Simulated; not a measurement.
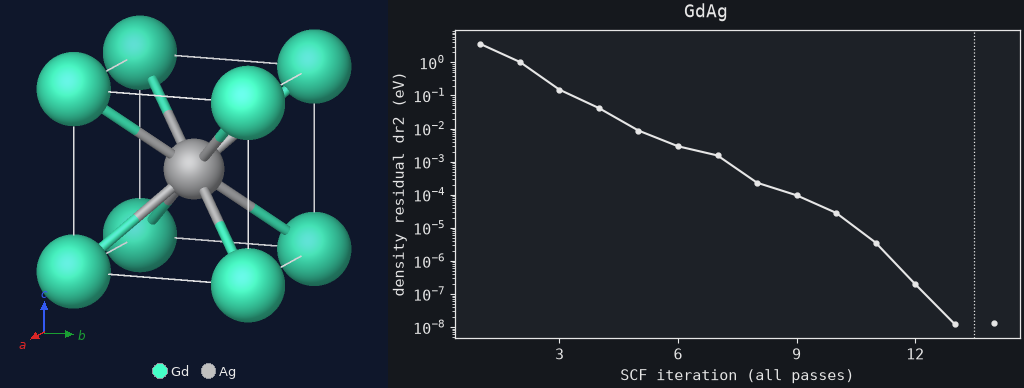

Beside the plot: the structure in its conventional cell.

Figure. SCF iterations of a calculation: density residual dr2. GdAg (Pm-3m, 2 atoms in the cell); the program, DFT PBE+U, scalar-relativistic, plane waves, PAW; cutoff 420 eV, 8×8×8 k-mesh, Gaussian smearing of 0.05 eV, non-collinear spins, U = 7 eV on Gd f. The dotted line parts a first SCF on fewer bands from the closing SCF on all bands, which starts from the first one's density.

It did not finish: the time limit cut it off after 14 iterations in all. There are 2 passes, of 13 and 1 iterations. The program keeps the magnetisation out of the quasi-Newton mixer until iteration 6 and then restarts the mixer with it. The residual starts near 4 and ends near 10⁻⁸ eV.

Timing: the PBE+U single point behind this (2 atoms in its input) was stopped at its time limit after 3.1 min of wall time on 4 threads of Arm Neoverse V2, with a peak memory of 3.3 GiB. The host was shared, so the time is rough. The program was a development build.
